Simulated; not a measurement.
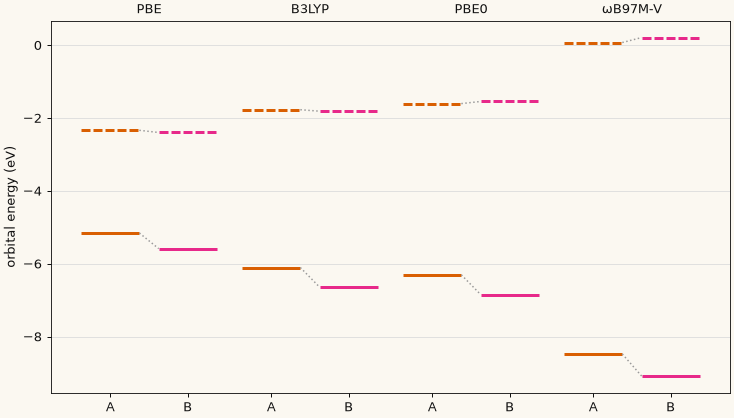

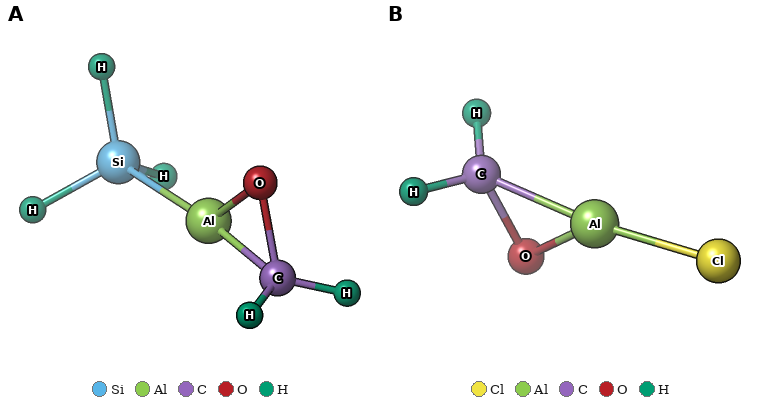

One change: A, CH₅AlOSi (SMILES [SiH3][Al]1[CH2][O]1), becomes B, CH₂AlClO (SMILES [Cl][Al]1[CH2][O]1). SiH₃ on Al is replaced by Cl. HOMO (solid) and LUMO (dashed) computed in def2-TZVPP at PBE0-D4/def2-TZVP geometries, both minima by their frequencies, gas phase. Empty levels above zero depend strongly on the basis.

What does the change do to HOMO and LUMO?

Answer. PBE: the HOMO falls by 0.43 eV, the LUMO falls by 0.06 eV, and the separation goes from 2.82 to 3.19 eV. B3LYP: the HOMO falls by 0.54 eV, the LUMO falls by 0.04 eV, and the separation goes from 4.33 to 4.83 eV. PBE0: the HOMO falls by 0.54 eV, the LUMO rises by 0.06 eV, and the separation goes from 4.70 to 5.30 eV. ωB97M-V: the HOMO falls by 0.61 eV, the LUMO rises by 0.14 eV, and the separation goes from 8.55 to 9.29 eV.

Do the functionals agree on the effect?

Answer. Not on every direction; the HOMO shift lies between −0.61 and −0.43 eV and the LUMO shift between −0.06 and 0.14 eV, while the separations themselves differ by up to 6.1 eV between functionals.
